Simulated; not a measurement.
Po⁶⁵⁺ (Z = 84, 19 electrons); electrons: [Ar] 4s1. The calculation used the in-house radial solver at this level: Dirac Kohn-Sham, PBE, spin-unpolarised, spherical densities, finite nucleus.

```
Z 84
configuration [Ar] 4s1
relativity Dirac
functional pbe,pbe
spin unpolarised
j_filling energy
nucleus finite rms 5.5628 fm
c 137.035999084
```

Wanted: the number of electrons inside radius r (solid) and the radial density 4πr²ρ (dashed).

The count levels off at 19 electrons. Half of them lie within 0.0847 bohr, 90 % within 0.222 bohr and 99 % within 0.388 bohr. The radial density has minima at 0.0208 and 0.0999 bohr, where the count stands at 2.1 and 10.4; these part the shells that the density resolves.

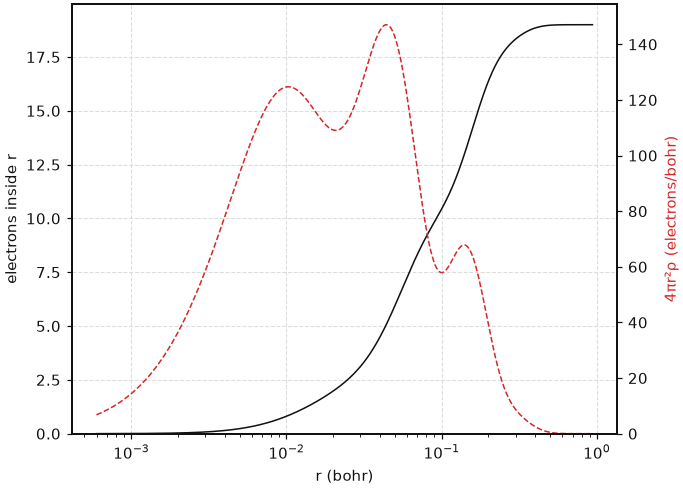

The run behind this needed 0.06 s on one thread (processor not recorded).
